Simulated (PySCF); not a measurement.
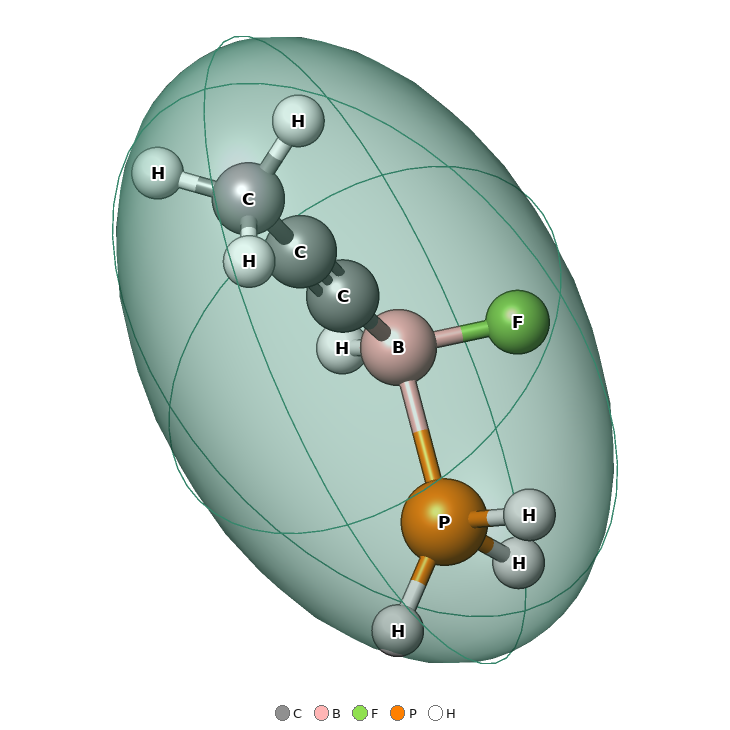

The ellipsoid shows the static dipole polarisability: its half-axes are proportional to the principal values. The computed structure is the end point of a GFN2-xTB optimisation. No frequency run is at hand to confirm it as a minimum. Method: ωB97X-D/def2-SVPD (PySCF 2.14.0).

How large and how anisotropic is the polarisability?

Principal values 60.5, 71.4, 108.0 bohr³; mean 80.0 bohr³ (11.85 Å³); anisotropy 43.1 bohr³, so the longest axis is 1.79 times the shortest.

The geometry is semi-empirical. Around B, P such bond lengths and angles can be off by a tenth of an ångström or more and by several degrees, and values that hang on the shape move with them.

The TDDFT wB97X-D/def2-SVPD run behind this (13 atoms in its input) took 44 s of wall time on one thread of Arm Neoverse V1, with a peak memory of 0.73 GiB. The host was shared with other jobs.
